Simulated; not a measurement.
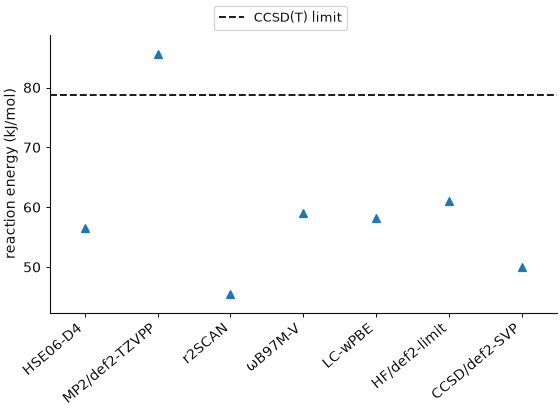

Electronic reaction energy of CH₆BBrGe (B[CH]([GeH3])Br) + HF (F) → CH₃BBrF (BC(F)Br) + GeH₄ ([GeH4]) (SMILES in brackets) at several levels (functionals in def2-TZVPP unless a basis is named), isolated molecules at PBE0-D4 triple-zeta geometries, minima by their frequencies, no zero-point or thermal terms. The line is frozen-core CCSD(T) at the basis limit (MP2 extrapolated from triple and quadruple zeta, plus CCSD(T) less MP2 in a smaller set). No dispersion term is added to r2SCAN and LC-wPBE. The distance of MP2/def2-TZVPP and CCSD/def2-SVP to the limit includes basis error. The limit lies 6.8 kJ/mol from CCSD(T)/def2-TZVPP, so the line itself is uncertain by a part of that.

**What do zero-point energy and temperature add?**

Zero-point change 0.0 kJ/mol; at 298.15 K and 1 bar the CCSD(T) limit plus thermal terms gives an enthalpy of reaction of 75.1 and a free energy of 78.0 kJ/mol (harmonic PBE0-D4 modes, ideal gas).

**What range do the values span, the line included?**

From 45.6 kJ/mol (r2SCAN) to 85.6 kJ/mol (MP2/def2-TZVPP).

Caveats: no scalar relativity up to krypton; outer-core shells are correlated without core-valence functions, which makes the correlated values less sure.
